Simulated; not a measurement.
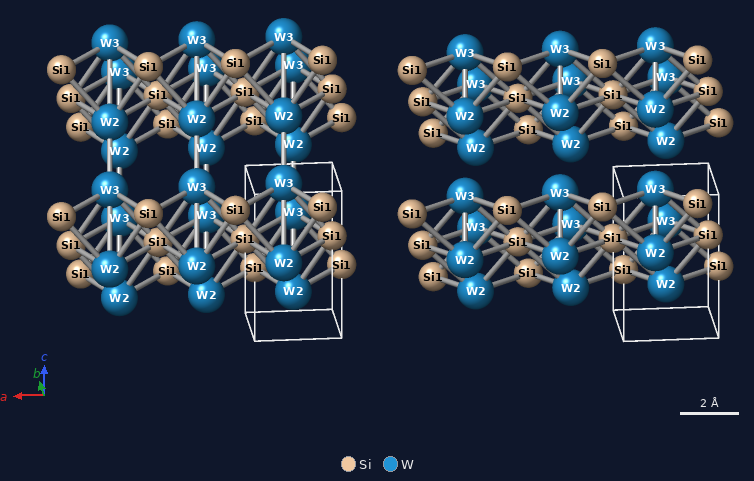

Two geometries of solid SiW2 (a generated structure, set up in P4/mmm) (coarse preliminary run), drawn at one scale. One is the start of a relaxation, the other its converged end. The picture is a ball-and-stick view of the cell of the calculation, repeated 3 × 2 × 2 with one cell outlined, seen from a free direction.

The calculation used DFT PBE, scalar-relativistic, plane waves, PAW. (plane-wave cutoff 420 eV; k-point mesh 6 × 6 × 4; occupations gaussian; smearing width 0.1 eV; no spin polarisation; cell and atoms relaxed; force threshold 0.04 eV/Å; at most 70 steps)

**Which geometry has the lower energy?**

The left one is the relaxed one. After 6 accepted moves (8 points after the start) the energy has fallen by 0.800 eV per cell of the calculation. Largest force component: 1.7 eV/Å at the start, 0.0088 eV/Å at the end. The pressure goes from −6.82 to −0.03 GPa. The line search rejected the trial step at point 4 of the run, counted from 0. The SCF was repeated once at an unchanged geometry on a basis and grid sized afresh for the cell, which shifted the energy by 1.4 meV per cell of the calculation at most. The largest moves relative to the cell, 0.26 Å, are those of W2 and W3. W3 goes along +c. Si stays in place. The drawn cell changes as follows: a = b 3.314 → 3.030 Å (−8.6 %), c 5.262 → 5.388 Å (+2.4 %); the volume changes by −14.4 %. Near-neighbour distances that change, for instance: W2–W3 2.330 → 2.907 Å, W2–W3 (another image) 2.932 → 2.481 Å, W2–W2 3.314 → 3.030 Å, Si1–W2 2.617 → 2.589 Å. Bond angles that change, for instance: Si1–W3–Si1 127.1° → 111.7°, Si1–W3–W2 63.6° → 55.8°, Si1–W3–Si1 78.6° → 71.6°. The space group stays P4/mmm (No. 123). Cost: 11 s on 1 thread of Intel(R) Xeon(R) 6975P-C (Granite Rapids) (shared host), peak memory 0.39 GiB.
